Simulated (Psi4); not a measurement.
# M06-L/6-31G(d) (spherical functions) run of CH7BSi2 (SMILES CB1[SiH2][SiH2]1)

Aim: the vertical singlet–triplet gap of CH7BSi2 at M06-L/6-31G* (spherical functions), from 2 runs. 

Program for the calculation: Psi4 1.11.

2 further runs of the same task are left out: 2 set aside as unsound or not needed. Runs told in other sessions of the task aren't counted.

### Step 1. The molecule

CH7BSi2: 11 atoms, total charge 0, spin state singlet. As SMILES, `CB1[SiH2][SiH2]1`. The coordinates come from a PBE0-D4/def2-TZVP relaxation.

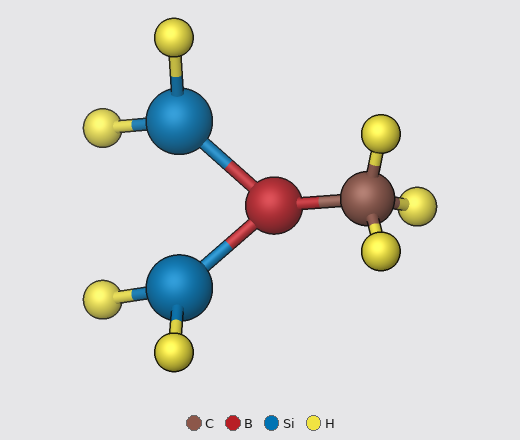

Viewed from a chosen angle; carbon brown, boron red, silicon blue, hydrogen yellow.

### Step 2. The energy at M06-L/6-31G(d) (spherical functions)

File ch7bsi2.dat:

```
memory 2200 MB

molecule {
  C
  B 1 R2
  Si 2 R3 1 A3
  Si 2 R4 1 A4 3 D4
  H 1 R5 2 A5 4 D5
  H 1 R6 5 A6 2 D6
  H 1 R7 5 A7 6 D7
  H 3 R8 2 A8 1 D8
  H 3 R9 8 A9 4 D9
  H 4 R10 2 A10 1 D10
  H 4 R11 10 A11 2 D11

  R2 = 1.56601
  R3 = 1.90671
  A3 = 130.23951
  R4 = 1.906658
  A4 = 130.23309
  D4 = -120.77895
  R5 = 1.092438
  A5 = 114.13197
  D5 = -123.68006
  R6 = 1.09861
  A6 = 106.23887
  D6 = 116.74559
  R7 = 1.092336
  A7 = 109.19011
  D7 = 114.19403
  R8 = 1.481943
  A8 = 124.29123
  D8 = 165.73059
  R9 = 1.489011
  A9 = 110.69604
  D9 = -144.61722
  R10 = 1.48898
  A10 = 124.93817
  D10 = 11.18595
  R11 = 1.481994
  A11 = 110.70012
  D11 = 177.3169
  symmetry c1
}

set puream true
set e_convergence 1e-09
set d_convergence 1e-08
set scf_type pk
set dft_radial_points 99
set dft_spherical_points 590

E, wfn = energy("m06-l/6-31G*", return_wfn=True)
oeprop(wfn, "LOWDIN_CHARGES", "QUADRUPOLE", "MULLIKEN_CHARGES", title="M06-L")
print_variables()
```

On the command line:

```sh
$ psi4 -i ch7bsi2.dat -o ch7bsi2.out -n 1
```

ch7bsi2.out:

```text
[...]
  Running in c1 symmetry.
[...]
  Nuclear repulsion =  181.476423086420567
[...]
  Multiplicity = 1
[...]
  Nalpha       = 23
  Nbeta        = 23
[...]
    Number of basis functions: 78
[...]
   @RKS iter   1:  -645.69698842771754   -1.77104e-01   9.15248e-03 DIIS/ADIIS
[...]
   @RKS iter  13:  -646.03098939630570   -3.52429e-12   3.06325e-09 DIIS
[...]
    Orbital Energies [Eh]
    ---------------------
    Doubly Occupied:
       1A    -65.809875     2A    -65.809855     3A    -10.037094
       4A     -6.634206     5A     -5.235422     6A     -5.235403
       7A     -3.547241     8A     -3.547118     9A     -3.543380
      10A     -3.543333    11A     -3.541574    12A     -3.541511
      13A     -0.665120    14A     -0.552242    15A     -0.464834
      16A     -0.402626    17A     -0.368681    18A     -0.367904
      19A     -0.351703    20A     -0.315558    21A     -0.307751
      22A     -0.228963    23A     -0.207964
[...]
  @RKS Final Energy:  -646.03098939630570
   => Energetics <=
    Nuclear Repulsion Energy =            181.4764230864205672
    One-Electron Energy =               -1252.1660913676382734
    Two-Electron Energy =                 478.5988287975741287
    DFT Exchange-Correlation Energy =     -53.9401499126620578
    Empirical Dispersion Energy =           0.0000000000000000
    VV10 Nonlocal Energy =                  0.0000000000000000
    Total Energy =                       -646.0309893963056993
[...]
 Multipole Moments:
 ------------------------------------------------------------------------------------
     Multipole            Electronic (a.u.)      Nuclear  (a.u.)        Total (a.u.)
 ------------------------------------------------------------------------------------
 L = 1.  Multiply by 2.5417464519 to convert [e a0] to [Debye]
 Dipole X            :          0.7118183           -0.6714766            0.0403418
 Dipole Y            :          0.4060833           -0.3826344            0.0234489
 Dipole Z            :          2.0827816           -2.2014142           -0.1186326
 Magnitude           :                                                    0.1274794
 L = 2.  Multiply by 1.3450342976 to convert [e a0^2] to [Debye ang]
 Quadrupole XX       :       -108.9285434           77.8547273          -31.0738161
 Quadrupole XY       :         79.4755337          -79.9998263           -0.5242926
[...]
  Mulliken Charges: (a.u.)
   Center  Symbol    Alpha    Beta     Spin     Total
       1     C     3.35166  3.35166  0.00000 -0.70331
       2     B     2.47393  2.47393  0.00000  0.05213
       3    SI     6.90981  6.90981  0.00000  0.18039
       4    SI     6.90979  6.90979  0.00000  0.18042
       5     H     0.40749  0.40749  0.00000  0.18503
       6     H     0.40229  0.40229  0.00000  0.19543
       7     H     0.40748  0.40748  0.00000  0.18505
       8     H     0.52916  0.52916  0.00000 -0.05832
       9     H     0.53963  0.53963  0.00000 -0.07926
      10     H     0.53962  0.53962  0.00000 -0.07924
      11     H     0.52916  0.52916  0.00000 -0.05831
[...]
```

Wall time 29 s (1 thread of Intel Xeon 6975P-C (Granite Rapids), shared host); peak memory 1.3 GiB.

### Step 3. The triplet: energy and forces at UM06-L/6-31G(d) (spherical functions)

File ch7bsi2.json:

```json
{
 "schema_name": "qcschema_input",
 "schema_version": 1,
 "molecule": {
  "schema_name": "qcschema_molecule",
  "schema_version": 2,
  "symbols": ["C", "B", "Si", "Si", "H", "H", "H", "H", "H", "H", "H"],
  "geometry": [-0.49869872, 3.3892238, 0.18802775, -0.85151059, 0.45920345, -0.03136945, 0.03552685, -2.17053943, 2.26653751, 0.3974094, -1.85741181, -2.49217081, 0.31293865, 4.00962089, 1.98194476, -2.40240882, 4.2123885, 0.096565, 0.56880756, 4.22920707, -1.36627199, -0.90555676, -4.802361, 2.09192682, 1.65710084, -1.84323886, 4.54271263, 2.34137067, -1.25251048, -4.43443132, -0.53139099, -4.48091859, -2.80473151],
  "molecular_charge": 0,
  "molecular_multiplicity": 3,
  "fix_symmetry": "c1",
  "fix_com": true,
  "fix_orientation": true
 },
 "driver": "gradient",
 "model": {
  "method": "m06-l",
  "basis": "6-31G*"
 },
 "keywords": {
  "reference": "uks",
  "puream": true,
  "e_convergence": 1e-09,
  "d_convergence": 1e-08,
  "scf_type": "pk",
  "dft_radial_points": 99,
  "dft_spherical_points": 590,
  "maxiter": 100,
  "scf_properties": ["LOWDIN_CHARGES", "MAYER_INDICES", "MULLIKEN_CHARGES"]
 }
}
```

On the command line:

```sh
$ psi4 --qcschema ch7bsi2.json -n 1 --memory 2200MB
```

stdout:

```text
[...]
  Running in c1 symmetry.
[...]
  Nuclear repulsion =  181.476428613285634
[...]
  Multiplicity = 3
[...]
  Nalpha       = 24
  Nbeta        = 22
[...]
    Number of basis functions: 78
[...]
   @UKS iter   1:  -645.60134273111328   -8.14577e-02   9.04691e-03 ADIIS/DIIS
[...]
   @UKS iter  17:  -645.92675871685947   -3.97904e-12   3.71335e-09 DIIS
[...]
   @S^2 Observed:                2.011421380E+00
[...]
  @UKS Final Energy:  -645.92675871685947
   => Energetics <=
    Nuclear Repulsion Energy =            181.4764286132856341
    One-Electron Energy =               -1251.8691296573447289
    Two-Electron Energy =                 478.4446090369673925
    DFT Exchange-Correlation Energy =     -53.9786667097678432
    Empirical Dispersion Energy =           0.0000000000000000
    VV10 Nonlocal Energy =                  0.0000000000000000
    Total Energy =                       -645.9267587168594673
  UHF NO Occupations:
  HONO-2 :   22  A 1.9977821
  HONO-1 :   23  A 1.0000000
[...]
 Multipole Moments:
 ------------------------------------------------------------------------------------
     Multipole            Electronic (a.u.)      Nuclear  (a.u.)        Total (a.u.)
 ------------------------------------------------------------------------------------
 L = 1.  Multiply by 2.5417464519 to convert [e a0] to [Debye]
 Dipole X            :          0.2768416           -0.1477766            0.1290650
 Dipole Y            :         33.4087698          -33.6877698           -0.2790000
 Dipole Z            :          2.0705294           -2.0798326           -0.0093031
 Magnitude           :                                                    0.3075473
[...]
  -Total Gradient:
     Atom            X                  Y                   Z
    ------   -----------------  -----------------  -----------------
       1        0.021058480014    -0.004957285186     0.001200072718
       2        0.003917118041    -0.003796270621     0.000154251630
       3       -0.004044076417     0.003399394072    -0.013682036708
       4       -0.005998521371     0.001536337365     0.013147987225
       5       -0.002401533950     0.000046803137    -0.000779595228
       6       -0.000318993606    -0.009375596815    -0.000635395102
       7       -0.002526531374    -0.000057751111     0.000458717591
       8        0.005121804177    -0.000071355963    -0.008364894877
       9       -0.009624595619     0.006952404355     0.004395466710
      10       -0.008937469031     0.007571936011    -0.004837299359
      11        0.003770779841    -0.001216417924     0.008945636892
[...]
```

Run time: 57 s. Hardware: 1 thread of Intel Xeon 6975P-C (Granite Rapids), shared host; peak memory 1.3 GiB.

### Step 4. Summary of results

At M06-L/6-31G* (spherical functions):

```
                                        quantity          value
                           singlet: total energy  -646.03099 Eh
                          singlet: dipole moment         0.32 D
                            singlet: HOMO energy       -5.66 eV
                            singlet: LUMO energy       -1.95 eV
                          singlet: HOMO–LUMO gap        3.71 eV
                           triplet: total energy  -645.92676 Eh
                          triplet: dipole moment         0.78 D
     triplet: HOMO energy (highest over α and β)       -2.75 eV
                                   triplet: ⟨S²⟩          2.011
               triplet: largest force on an atom     1.114 eV/Å
vertical energy of the triplet above the singlet       2.836 eV
```

**Reading.** At this shape the triplet lies 2.84 eV (274 kJ/mol) above the singlet.
